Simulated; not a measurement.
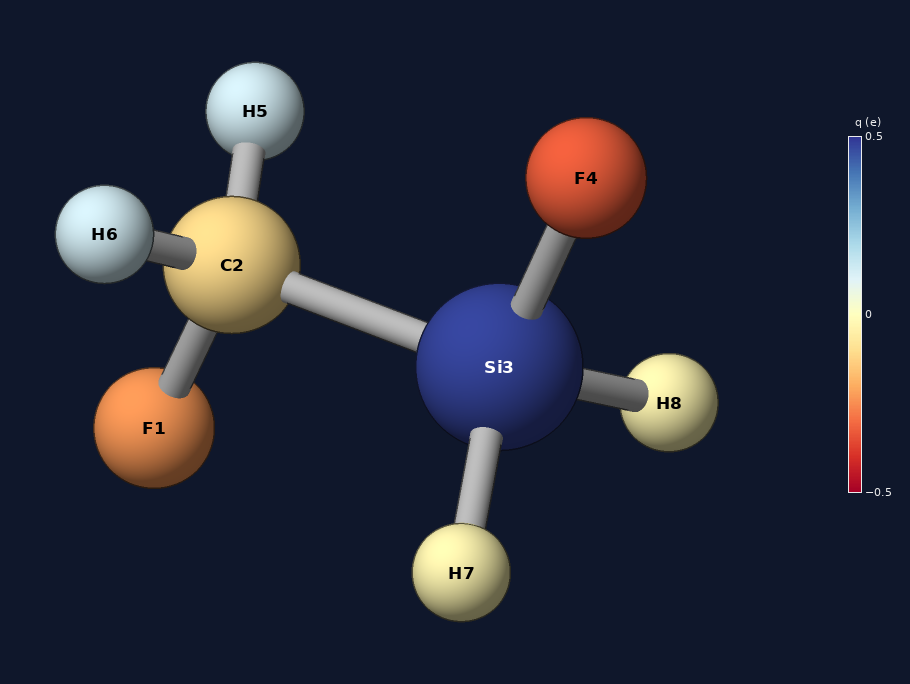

Atoms are coloured by their Mulliken charges. The geometry was computed by an optimisation with PBE0-D4/def2-TZVP. No frequency run is at hand to confirm it as a minimum. Properties computed with RKS PBE0-D4/def2-TZVP.

Question: Which atom carries the highest charge (most positive or least negative)?

Answer: Si3 (0.48 e).

Question: And the lowest?

Answer: F4 (−0.32 e).

List the Mulliken charges.

| atom | value (e) |
| --- | --- |
| F1 | −0.23 |
| C2 | −0.11 |
| Si3 | 0.48 |
| F4 | −0.32 |
| H5 | 0.12 |
| H6 | 0.12 |
| H7 | −0.03 |
| H8 | −0.03 |

Mulliken values depend strongly on the basis set and can even reverse the polarity of a bond.

The PBE0-D4/def2-TZVP relaxation behind this (8 atoms in its input) took 37 s (wall time) on 2 threads of Arm Neoverse N1. The host was shared, so the time is rough. The program was a development build.
